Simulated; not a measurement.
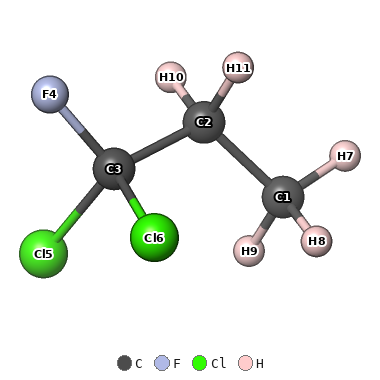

The system is C₃H₅Cl₂F (SMILES CCC(F)(Cl)Cl) with the probe Li+; the picture shows it without the atoms that are moved over the map. The probe is moved over the molecule's main plane. The first coordinate is: x of the probe's Li atom; the second: y of the probe's Li atom. Nothing is relaxed (molecule and probe rigid). Grid: 11 × 9 points. At 18 points there is no value (left out of the scan, as a rule where atoms come close). Energies are in kJ/mol, from molecule and probe far apart, each relaxed in its own basis (no counterpoise correction). Energies and slopes of some neighbouring points disagree (a jump in structure or state, or too coarse a mesh). Computed with an electronic-structure code, RKS PBE-D4/def2-SVP.

Range: x of the probe's Li atom from −5.80 to 5.80 Å; y of the probe's Li atom from −4.64 to 4.64 Å.

### What will the energy surface look like?

The lowest grid point is at x of the probe's Li atom = −3.48 Å, y of the probe's Li atom = 0.00 Å [nearest 1 F at 2.37 Å], −109 kJ/mol from molecule and probe far apart, each relaxed in its own basis (no counterpoise correction). The highest grid point, x of the probe's Li atom = 3.48 Å, y of the probe's Li atom = −1.16 Å [nearest 1 H at 1.28 Å], lies 173 kJ/mol above the lowest.

```
y of the probe's Li atom ↓, x of the probe's Li atom →  −5.80  −4.64  −3.48  −2.32  −1.16  0.00  1.16  2.32  3.48  4.64  5.80
                                                  4.64    −10    −14    −24    −38    −48   −45   −29   −12    −2     3     4
                                                  3.48    −14    −24    −50    −83    −92   −88   −69   −35   −12    −1     4
                                                  2.32    −18    −38    −84   −100      –     –   −82   −50   −32   −13     1
                                                  1.16    −21    −48   −105    −71      –     –     –     –    62   −22    −4
                                                  0.00    −23    −52   −109      –      –     –     –     –     –   −13    −7
                                                 −1.16    −21    −48   −105    −71      –     –     –     –    64   −22    −4
                                                 −2.32    −18    −38    −84   −100      –     –   −82   −50   −32   −13     1
                                                 −3.48    −14    −24    −50    −83    −92   −88   −69   −35   −12    −1     4
                                                 −4.64    −10    −14    −24    −38    −48   −45   −29   −12    −2     3     4
```

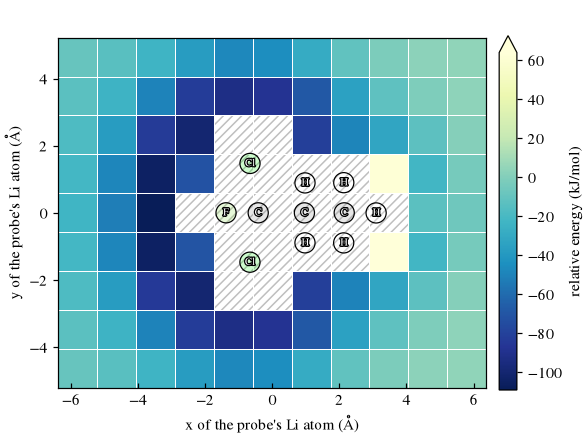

The picture shows one coloured cell a grid point, labelled circles for the molecule's atoms, projected on the plane, one colour for all values above the top of the scale, hatched blanks where no value was computed.

The whole map (81 points run) took 10 min on 1 thread of Arm Neoverse V1 (shared host).
